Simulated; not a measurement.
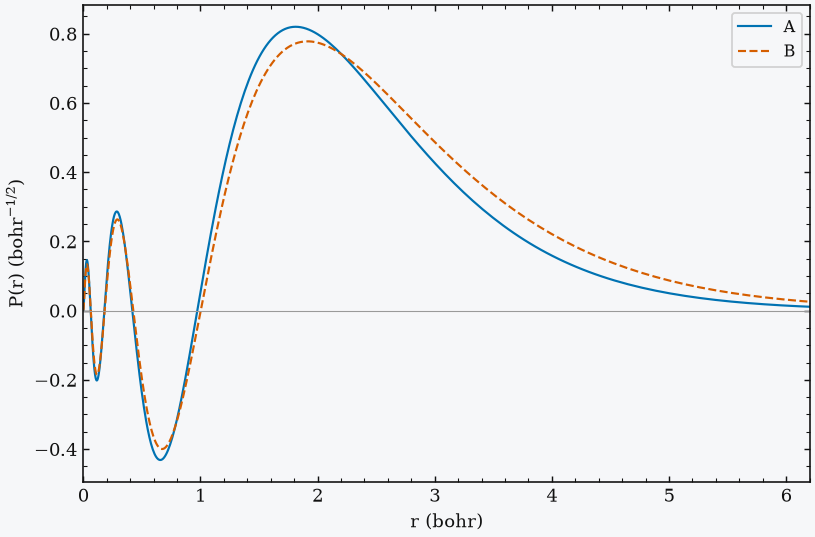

Two nuclei with the same 86 electrons, [Rn], were computed: Fr⁺; Ra²⁺. The calculation used the in-house radial solver at this level: scalar-relativistic Kohn-Sham, LB94 model potential, spin-unpolarised, spherical densities, finite nucleus.

The plot shows P(r) = r R(r) of the 6p orbital in both runs (large components where relativistic).

### Assign A and B.

A is Ra²⁺ (⟨r⟩ = 2.05 bohr, eigenvalue −34.6 eV); B is Fr⁺ (⟨r⟩ = 2.22 bohr, eigenvalue −22.7 eV). The larger nuclear charge pulls the orbital in.

Time and hardware: of two timed runs behind this, the shorter took 6 s of wall time and the longer 6.3 s, on one thread (processor not recorded).
